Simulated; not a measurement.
**Geometry relaxation of Si2H4F2 (charge −1)**

System: Si2H4F2, charge −1, multiplicity 2.
Method: wB97X-V/def2-SVP, UKS.

The geometry comes from this level: PBE0-D4/def2-TZVP.

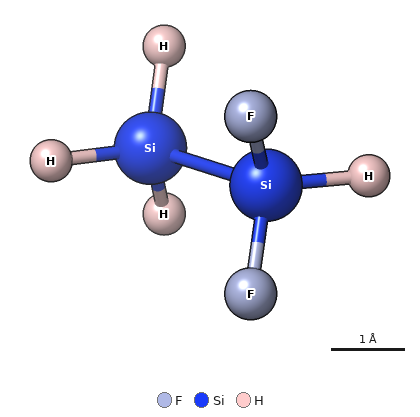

**Figure 1.** The input geometry (ball-and-stick view, seen at an oblique angle). Bond lengths as drawn: F–Si 1.59 Å, H–Si 1.48 to 1.49 Å and Si–Si 2.34 Å.

Key numbers

```csv
quantity,value
outcome,converged
total energy,−780.657426 hartree
basis functions,84
largest force,0.008 eV/Å
⟨S²⟩,0.759
SCF solution under orbital rotations,stable
hardware,"1 thread of Arm Neoverse V2, 24 GiB of memory available, shared host"
wall time,5 min
peak memory,0.4 GiB
```

Input
```yaml
crystal:
  periodic: [false, false, false]
  atoms:
    - {symbol: F, position_ang: [0.971900, -1.046400, 1.729500]}
    - {symbol: Si, position_ang: [1.061800, -0.320500, 0.314000]}
    - {symbol: F, position_ang: [1.618700, -1.392500, -0.725000]}
    - {symbol: Si, position_ang: [-1.075200, 0.372800, -0.346900]}
    - {symbol: H, position_ang: [2.081000, 0.748800, 0.431800]}
    - {symbol: H, position_ang: [-1.595200, 1.352300, 0.642900]}
    - {symbol: H, position_ang: [-0.983200, 1.025300, -1.679300]}
    - {symbol: H, position_ang: [-1.987700, -0.796800, -0.422700]}
basis:
  gaussian:
    orbitals: def2-SVP
hamiltonian:
  xc: {name: wB97X-V}
relax: {}
total_charge: -1
magnetization:
  spin_polarized: true
  initial_magnetization: 1
```

Launched with:
```bash
dft run in.yaml --threads 1 --pin off --max-ram 3480MiB --events-out events.jsonl --progress --plain --runs-dir runs
```

The program's output
```
The last accepted step is kept in runs//last_step.txt (removed where the run ends without a failure and the disk answers)
Functional definition: wB97X-V
  name "wB97X-V"
  parameter omega = 0.3/bohr
  parameter cx = 0.167
  parameter cx1 = 0.603
  parameter cx2 = 1.194
  parameter css0 = 0.556
  parameter css1 = -0.257
  parameter cos0 = 1.219
  parameter cos1 = -1.850
  parameter b = 6.0
  parameter c = 0.01
  exchange = spin_sum(e_x_unif_sr(omega)*poly(b97_u_x, 1 - cx, cx1, cx2)) + cx*exact_x_sr(omega) + exact_x_lr(omega)
  correlation = spin_sum(e_c_pw_same_spin*poly(b97_u_same, css0, css1))
      + integral(e_c_pw_opposite_spin*poly(b97_u_opposite, cos0, cos1)) + vv10(b, c)
837 factors; integrals over basis functions are off by at most 3.2e-4 eV
318 factors; integrals over basis functions are off by at most 4.2e-7 eV
mean field evaluation 1: about -21239.9462 eV, gradient 1.3e1 eV
mean field evaluation 2: about -21240.9860 eV, gradient 6.2e0 eV
mean field evaluation 4: about -21241.1895 eV, gradient 3.6e-1 eV
mean field evaluation 8: about -21241.2022 eV, gradient 5.7e-2 eV
mean field evaluation 16: about -21241.2025 eV, gradient 3.0e-4 eV
mean field evaluation 32: about -21241.2385 eV, gradient 1.0e-1 eV
mean field -21241.23863809 eV, -780.6011221210 hartree, gradient 1.0e-7 eV, S^2 0.752061; 5 other end points of the search recorded, 0 dependent functions left out
the calculation of the forces begins
reference -21241.23863709 eV, -780.6011220844 hartree; 26, 25 occupied and 58, 59 virtual orbitals, 837 factors
relax step   1: F+E_penalty+E_count = -21241.23863809 eV  Δ(F+E_penalty+E_count) = +0.000e0 eV  max|allowed force component| = 3.787e0 eV/Å  Δτ_max = 0.0000 Å  (259 SCF iters, accepted)
these checks for a lower state are left out or cut short: starts, cluster_reference, orbital_swaps, neighbouring_geometries, increment
837 factors; integrals over basis functions are off by at most 2.9e-4 eV
318 factors; integrals over basis functions are off by at most 4.3e-7 eV
mean field evaluation 64: about -21242.0767 eV, gradient 2.0e-3 eV
mean field -21242.07671883 eV, -780.6319210203 hartree, gradient 2.2e-5 eV, S^2 0.752583; 0 other end points of the search recorded, 0 dependent functions left out
[... from here on the field's lines of each further geometry are left out, up to the last ...]
relax step   2: F+E_penalty+E_count = -21242.07671883 eV  Δ(F+E_penalty+E_count) = -8.381e-1 eV  max|allowed force component| = 2.118e0 eV/Å  Δτ_max = 0.1986 Å  (50 SCF iters, accepted)
relax step   3: F+E_penalty+E_count = -21242.19543202 eV  Δ(F+E_penalty+E_count) = -1.187e-1 eV  max|allowed force component| = 8.109e-1 eV/Å  Δτ_max = 0.0590 Å  (42 SCF iters, accepted)
relax step   4: F+E_penalty+E_count = -21242.15923089 eV  Δ(F+E_penalty+E_count) = +3.620e-2 eV  max|allowed force component| = 4.625e-1 eV/Å  Δτ_max = 0.0970 Å  (56 SCF iters, rejected (line search))
relax step   5: F+E_penalty+E_count = -21242.22710007 eV  Δ(F+E_penalty+E_count) = -3.167e-2 eV  max|allowed force component| = 1.402e-1 eV/Å  Δτ_max = 0.0461 Å  (47 SCF iters, accepted)
relax step   6: F+E_penalty+E_count = -21242.23894507 eV  Δ(F+E_penalty+E_count) = -1.185e-2 eV  max|allowed force component| = 2.144e-1 eV/Å  Δτ_max = 0.0311 Å  (42 SCF iters, accepted)
relax step   7: F+E_penalty+E_count = -21242.41514945 eV  Δ(F+E_penalty+E_count) = -1.762e-1 eV  max|allowed force component| = 1.319e0 eV/Å  Δτ_max = 0.1500 Å  (42 SCF iters, accepted)
relax step   8: F+E_penalty+E_count = -21242.66775455 eV  Δ(F+E_penalty+E_count) = -2.526e-1 eV  max|allowed force component| = 1.287e0 eV/Å  Δτ_max = 0.1948 Å  (38 SCF iters, accepted)
relax step   9: F+E_penalty+E_count = -21242.74291387 eV  Δ(F+E_penalty+E_count) = -7.516e-2 eV  max|allowed force component| = 4.272e-1 eV/Å  Δτ_max = 0.1953 Å  (35 SCF iters, accepted)
relax step  10: F+E_penalty+E_count = -21242.76152987 eV  Δ(F+E_penalty+E_count) = -1.862e-2 eV  max|allowed force component| = 2.056e-1 eV/Å  Δτ_max = 0.0622 Å  (35 SCF iters, accepted)
relax step  11: F+E_penalty+E_count = -21242.76658611 eV  Δ(F+E_penalty+E_count) = -5.056e-3 eV  max|allowed force component| = 7.601e-2 eV/Å  Δτ_max = 0.0297 Å  (32 SCF iters, accepted)
relax step  12: F+E_penalty+E_count = -21242.76839711 eV  Δ(F+E_penalty+E_count) = -1.811e-3 eV  max|allowed force component| = 4.510e-2 eV/Å  Δτ_max = 0.0181 Å  (32 SCF iters, accepted)
relax step  13: F+E_penalty+E_count = -21242.76964011 eV  Δ(F+E_penalty+E_count) = -1.243e-3 eV  max|allowed force component| = 3.637e-2 eV/Å  Δτ_max = 0.0264 Å  (33 SCF iters, accepted)
relax step  14: F+E_penalty+E_count = -21242.76972681 eV  Δ(F+E_penalty+E_count) = -8.670e-5 eV  max|allowed force component| = 9.903e-2 eV/Å  Δτ_max = 0.0587 Å  (30 SCF iters, accepted)
relax step  15: F+E_penalty+E_count = -21242.77067292 eV  Δ(F+E_penalty+E_count) = -9.461e-4 eV  max|allowed force component| = 2.076e-2 eV/Å  Δτ_max = 0.0251 Å  (31 SCF iters, accepted)
the calculation of the forces begins
reference -21242.77074473 eV, -780.6574260016 hartree; 26, 25 occupied and 58, 59 virtual orbitals, 839 factors
relax step  16: F+E_penalty+E_count = -21242.77074590 eV  Δ(F+E_penalty+E_count) = -7.298e-5 eV  max|allowed force component| = 7.491e-3 eV/Å  Δτ_max = 0.0083 Å  (30 SCF iters, accepted)
839 factors; integrals over basis functions are off by at most 3.9e-4 eV
318 factors; integrals over basis functions are off by at most 4.6e-7 eV
mean field evaluation 160: about -21242.7591 eV, gradient 9.4e-1 eV
```

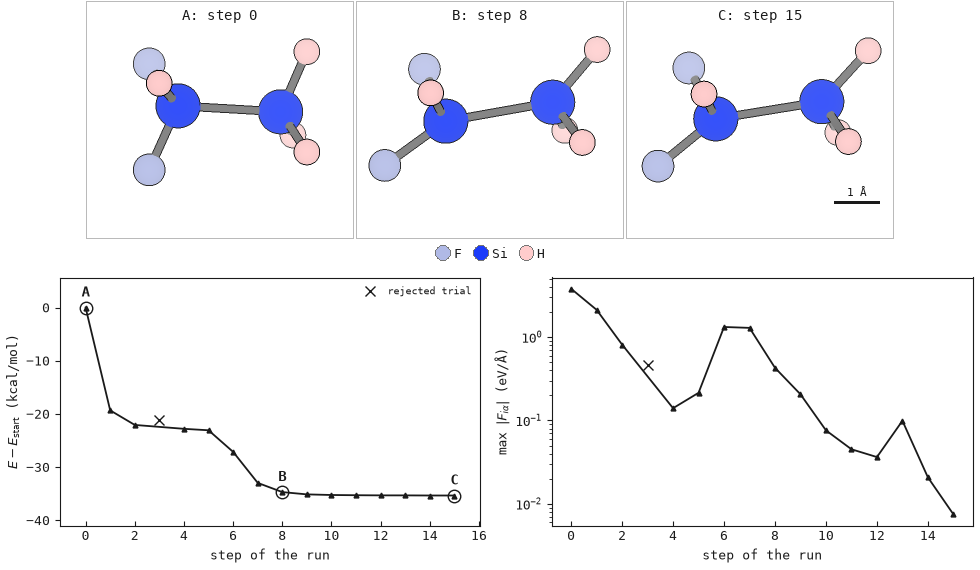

**Figure 2.** Frames of the relaxation (ball-and-stick view, seen at a tilt) above the curves, on which the letters mark them (the first geometry is step 0 here and step 1 in the log).

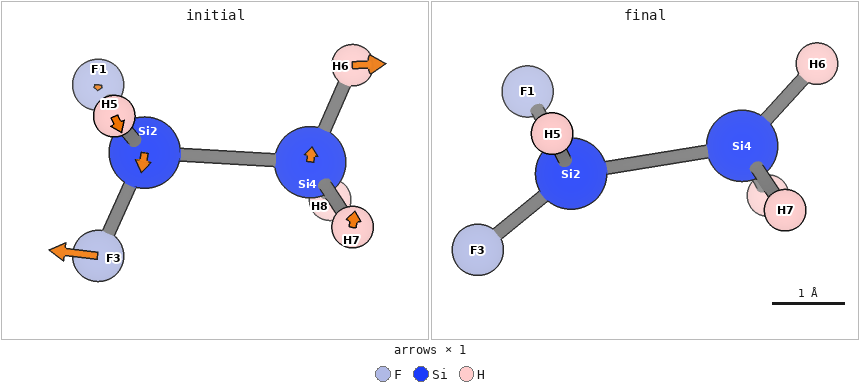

**Figure 3.** Before (left) and after (right) the relaxation, at one scale (ball-and-stick view, seen at a tilt). The orange arrows give the displacements, at true length. Over 15 geometry steps the energy falls by 35.3 kcal/mol. Largest force component: 3.8 eV/Å at the start, 0.0075 eV/Å at the end. The line search rejected the trial step at point 3 (counted from 0) and went back. F3 moves most after the best rigid fit: 0.71 Å. Largest moves by element: F 0.71 Å, H 0.50 Å, Si 0.30 Å. Distances before and after: Si2–F3 1.593 → 1.691 Å, Si2–Si4 2.342 → 2.438 Å, F1–Si2 1.593 → 1.667 Å, Si4–H6 1.486 → 1.554 Å. Among the angles that change: F3–Si2–Si4 109.5° → 147.6°, Si2–Si4–H6 109.0° → 141.2°, Si4–Si2–H5 115.9° → 102.7°. (Atoms are counted from 1 in the order of the input.)

```
mean field -21242.77074590 eV, -780.6574260446 hartree, gradient 1.0e-5 eV, S^2 0.758952; 1 other end points of the search recorded, 0 dependent functions left out
the calculation of the forces begins
reference -21242.77074473 eV, -780.6574260016 hartree; 26, 25 occupied and 58, 59 virtual orbitals, 839 factors
Total energy: -21242.77074473 eV, -780.6574260016 hartree
Atom 0 at     0.987977    -1.079074     1.646210 Å, force    -0.002005     0.005296    -0.001516 eV/Å
Atom 1 at     1.102390    -0.507541     0.083903 Å, force     0.000755    -0.003597     0.002112 eV/Å
Atom 2 at     2.198808    -1.684482    -0.436316 Å, force    -0.001880     0.001968    -0.003930 eV/Å
Atom 3 at    -1.101969     0.504279    -0.159888 Å, force     0.007491     0.000901     0.001080 eV/Å
Atom 4 at     2.017706     0.702665     0.177425 Å, force     0.001192    -0.000844     0.002107 eV/Å
Atom 5 at    -2.081654     1.462876     0.571706 Å, force    -0.003557     0.000963     0.002186 eV/Å
Atom 6 at    -0.989724     1.197526    -1.504909 Å, force     0.000958    -0.002880    -0.000435 eV/Å
Atom 7 at    -2.041433    -0.653250    -0.433830 Å, force    -0.002954    -0.001807    -0.001604 eV/Å
Dipole moment:     0.253479    -0.169353     0.041463 e Å
```

Trajectory as extended XYZ (Å, eV, eV/Å), 16 frames, from step=1 to step=16
```
8
Properties=species:S:1:pos:R:3:forces:R:3 step=1 energy=-21241.23864
F     0.9719   -1.0464    1.7295    0.8218  -2.1194   1.9640
Si    1.0618   -0.3205    0.3140   -3.4471   3.7866  -1.4444
F     1.6187   -1.3925   -0.7250    1.5220  -2.4928  -0.6942
Si   -1.0752    0.3728   -0.3469    3.0655  -1.2075   0.9774
H     2.0810    0.7488    0.4318    0.3518   0.2028   0.0639
H    -1.5952    1.3523    0.6429   -1.0721   1.0585  -0.1095
H    -0.9832    1.0253   -1.6793   -0.9156   0.9754  -0.7003
H    -1.9877   -0.7968   -0.4227   -0.3263  -0.2035  -0.0569
8
Properties=species:S:1:pos:R:3:forces:R:3 step=2 energy=-21242.07672
F     1.1028   -1.1323    1.7552    0.3385  -1.0964   0.6984
Si    1.0181   -0.3790    0.3107   -0.6025   2.1180  -0.4591
F     1.7396   -1.4730   -0.6609    0.5583  -1.2134  -0.1353
Si   -0.9769    0.3839   -0.3226   -0.2007   0.0449  -0.0586
H     2.0344    0.7252    0.4228    0.0136   0.0637  -0.0054
H    -1.7249    1.4442    0.5238   -0.0571   0.0899   0.0153
H    -1.1476    1.1359   -1.6662   -0.0356   0.0787  -0.0635
H    -1.9535   -0.7619   -0.4185   -0.0144  -0.0853   0.0083
8
Properties=species:S:1:pos:R:3:forces:R:3 step=3 energy=-21242.19543
F     1.1305   -1.1834    1.7459    0.1410  -0.4039   0.0818
Si    1.0304   -0.3521    0.3100   -0.1389   0.8109  -0.1534
F     1.7560   -1.5181   -0.6264    0.1366  -0.4015   0.1050
Si   -0.9846    0.3932   -0.3258   -0.3115   0.2467  -0.1153
H     2.0593    0.7467    0.4262   -0.1015  -0.0492  -0.0198
H    -1.7578    1.4635    0.5090    0.0983  -0.1115  -0.0128
H    -1.1819    1.1561   -1.6746    0.0742  -0.0981   0.0884
H    -1.9597   -0.7629   -0.4200    0.1018   0.0067   0.0260
8
Properties=species:S:1:pos:R:3:forces:R:3 step=4 energy=-21242.15923 accepted=F
F     1.1613   -1.2276    1.7350   -0.1982   0.0301  -0.2136
Si    0.9954   -0.3648    0.2991    0.3760   0.2332  -0.0090
F     1.7822   -1.5589   -0.5900   -0.2029   0.0196   0.0900
Si   -0.9912    0.4618   -0.3339    0.0833  -0.0768   0.1022
H     1.9770    0.7555    0.4016    0.2297   0.1077   0.0478
H    -1.7870    1.4688    0.5623    0.1406  -0.0357  -0.3307
H    -1.1759    1.1401   -1.7275    0.0340   0.0625   0.3711
H    -1.8696   -0.7319   -0.4021   -0.4625  -0.3407  -0.0578
8
Properties=species:S:1:pos:R:3:forces:R:3 step=5 energy=-21242.22710
F     1.1281   -1.2172    1.7201   -0.0199   0.0606  -0.0736
Si    1.0301   -0.3244    0.3002    0.0524  -0.1139  -0.0415
F     1.7538   -1.5505   -0.5937    0.0080   0.0348   0.0511
Si   -0.9928    0.4143   -0.3277   -0.1046   0.1402   0.0033
H     2.0547    0.7680    0.4189   -0.0103  -0.0138   0.0021
H    -1.7680    1.4634    0.5150    0.0007  -0.0464  -0.0210
H    -1.1806    1.1544   -1.6776    0.0607  -0.0543   0.0691
H    -1.9332   -0.7650   -0.4108    0.0130  -0.0072   0.0106
8
Properties=species:S:1:pos:R:3:forces:R:3 step=6 energy=-21242.23895
F     1.1089   -1.2100    1.7098   -0.1247   0.1480  -0.0940
Si    1.0306   -0.3281    0.2824    0.1018  -0.1827  -0.2144
F     1.7799   -1.5621   -0.5816    0.0829  -0.0188   0.0269
Si   -0.9991    0.4233   -0.3224   -0.0187   0.0525   0.1826
H     2.0505    0.7656    0.4064    0.0166   0.0183   0.0152
H    -1.7814    1.4601    0.5220   -0.1662   0.0373  -0.0160
H    -1.1681    1.1569   -1.6693    0.1382  -0.0442   0.0879
H    -1.9292   -0.7625   -0.4030   -0.0299  -0.0104   0.0117
8
Properties=species:S:1:pos:R:3:forces:R:3 step=7 energy=-21242.41515
F     0.9751   -1.1752    1.6516   -0.2039   0.5801  -0.3139
Si    1.0451   -0.3365    0.1866    0.6027  -1.3190  -0.3165
F     1.9033   -1.6253   -0.5287    0.1321   0.2762   0.0868
Si   -1.0052    0.4473   -0.2827   -0.4292   0.6273   0.4026
H     2.0453    0.7643    0.3441    0.1207   0.0910   0.0832
H    -1.8594    1.4533    0.5494   -0.3524  -0.0200  -0.0490
H    -1.1158    1.1770   -1.6228    0.2591  -0.1780   0.1509
H    -1.8962   -0.7618   -0.3532   -0.1292  -0.0575  -0.0442
8
Properties=species:S:1:pos:R:3:forces:R:3 step=8 energy=-21242.66775
F     0.8658   -1.0974    1.5944    0.0031   0.3044  -0.2840
Si    1.0769   -0.3920    0.0768    0.5750  -1.2868   0.0545
F     2.0768   -1.6816   -0.4603   -0.1481   0.4635   0.1192
Si   -1.0356    0.4842   -0.2315   -0.4157   0.5881   0.3916
H     2.0520    0.7307    0.2748    0.1431   0.1554   0.0264
H    -1.9686    1.4376    0.5915   -0.0540  -0.0876  -0.1142
H    -1.0554    1.1908   -1.5683    0.0009  -0.0721  -0.0590
H    -1.9197   -0.7294   -0.3331   -0.1043  -0.0648  -0.1345
8
Properties=species:S:1:pos:R:3:forces:R:3 step=9 energy=-21242.74291
F     0.8712   -1.0517    1.5907    0.0996  -0.0787  -0.2743
Si    1.1257   -0.5011    0.0230    0.2266  -0.1807   0.4272
F     2.2633   -1.7021   -0.4058   -0.3508   0.2437   0.0938
Si   -1.0994    0.5368   -0.1899    0.0401  -0.0932   0.1422
H     2.0735    0.6688    0.2273   -0.0089   0.0744  -0.1093
H    -2.0718    1.4547    0.6070    0.1269  -0.0341  -0.0773
H    -1.0752    1.2092   -1.5407   -0.0872   0.0378  -0.1199
H    -1.9953   -0.6716   -0.3672   -0.0463   0.0308  -0.0824
8
Properties=species:S:1:pos:R:3:forces:R:3 step=10 energy=-21242.76153
F     0.9176   -1.0844    1.6161    0.0216   0.0582  -0.1788
Si    1.1250   -0.4810    0.0673    0.0169  -0.1980   0.0196
F     2.2098   -1.6882   -0.4330   -0.0831   0.1094   0.0812
Si   -1.0932    0.5237   -0.1993    0.0556   0.0034   0.2056
H     2.0804    0.6877    0.2443   -0.0458   0.0271  -0.0154
H    -2.0500    1.4585    0.5901   -0.0133   0.0107  -0.0520
H    -1.0875    1.1956   -1.5569    0.0303  -0.0148  -0.0224
H    -2.0099   -0.6689   -0.3842    0.0179   0.0039  -0.0379
8
Properties=species:S:1:pos:R:3:forces:R:3 step=11 energy=-21242.76659
F     0.9138   -1.0874    1.6097    0.0155  -0.0082  -0.0263
Si    1.1132   -0.4869    0.0644    0.0760  -0.0335   0.0168
F     2.2076   -1.6802   -0.4295   -0.0193   0.0204   0.0170
Si   -1.0828    0.5210   -0.1841   -0.0574  -0.0108   0.0186
H     2.0548    0.6957    0.2314   -0.0203   0.0010  -0.0217
H    -2.0437    1.4632    0.5872   -0.0205   0.0197  -0.0068
H    -1.0693    1.1855   -1.5475    0.0357   0.0027   0.0038
H    -2.0016   -0.6678   -0.3873   -0.0097   0.0087  -0.0015
8
Properties=species:S:1:pos:R:3:forces:R:3 step=12 energy=-21242.76840
F     0.9293   -1.0967    1.6113    0.0040  -0.0001   0.0198
Si    1.1146   -0.4936    0.0672    0.0129   0.0103   0.0077
F     2.2147   -1.6776   -0.4296    0.0054  -0.0011  -0.0170
Si   -1.0895    0.5216   -0.1760   -0.0182  -0.0451  -0.0147
H     2.0467    0.6981    0.2237   -0.0110  -0.0046  -0.0107
H    -2.0554    1.4711    0.5791   -0.0127   0.0206   0.0020
H    -1.0545    1.1817   -1.5418    0.0233   0.0085   0.0108
H    -2.0139   -0.6617   -0.3897   -0.0035   0.0115   0.0020
8
Properties=species:S:1:pos:R:3:forces:R:3 step=13 energy=-21242.76964
F     0.9534   -1.1031    1.6201   -0.0116   0.0110   0.0311
Si    1.1110   -0.5008    0.0735   -0.0138   0.0252   0.0117
F     2.2166   -1.6729   -0.4347    0.0199  -0.0191  -0.0364
Si   -1.0966    0.5161   -0.1689    0.0089  -0.0342  -0.0201
H     2.0320    0.7012    0.2134   -0.0044  -0.0024  -0.0058
H    -2.0640    1.4791    0.5690   -0.0096   0.0084   0.0074
H    -1.0302    1.1808   -1.5320    0.0109  -0.0024   0.0148
H    -2.0301   -0.6574   -0.3962   -0.0003   0.0135  -0.0026
8
Properties=species:S:1:pos:R:3:forces:R:3 step=14 energy=-21242.76973
F     0.9833   -1.0607    1.6476   -0.0113  -0.0214   0.0733
Si    1.1063   -0.5048    0.0831   -0.0328   0.0188  -0.0990
F     2.1946   -1.6945   -0.4209    0.0294  -0.0313  -0.0131
Si   -1.1023    0.5018   -0.1670    0.0459   0.0157   0.0494
H     2.0326    0.6968    0.1682   -0.0178   0.0234   0.0087
H    -2.0761    1.4449    0.5883   -0.0266   0.0166  -0.0019
H    -1.0052    1.2112   -1.5028    0.0192   0.0067  -0.0218
H    -2.0410   -0.6517   -0.4524   -0.0060  -0.0285   0.0044
8
Properties=species:S:1:pos:R:3:forces:R:3 step=15 energy=-21242.77067
F     0.9823   -1.0829    1.6416   -0.0043   0.0039   0.0184
Si    1.1042   -0.5064    0.0822   -0.0144   0.0045  -0.0110
F     2.2028   -1.6819   -0.4348    0.0099  -0.0091  -0.0133
Si   -1.1019    0.5051   -0.1620    0.0208  -0.0010   0.0033
H     2.0202    0.7028    0.1827   -0.0025   0.0014   0.0025
H    -2.0771    1.4647    0.5730   -0.0080   0.0059   0.0006
H    -0.9955    1.1941   -1.5097   -0.0011  -0.0003   0.0026
H    -2.0429   -0.6526   -0.4286   -0.0004  -0.0053  -0.0032
8
Properties=species:S:1:pos:R:3:forces:R:3 step=16 energy=-21242.77075
F     0.9880   -1.0791    1.6462   -0.0020   0.0053  -0.0015
Si    1.1024   -0.5075    0.0839    0.0008  -0.0036   0.0021
F     2.1988   -1.6845   -0.4363   -0.0019   0.0020  -0.0039
Si   -1.1020    0.5043   -0.1599    0.0075   0.0009   0.0011
H     2.0177    0.7027    0.1774    0.0012  -0.0008   0.0021
H    -2.0817    1.4629    0.5717   -0.0036   0.0010   0.0022
H    -0.9897    1.1975   -1.5049    0.0010  -0.0029  -0.0004
H    -2.0414   -0.6532   -0.4338   -0.0030  -0.0018  -0.0016
```
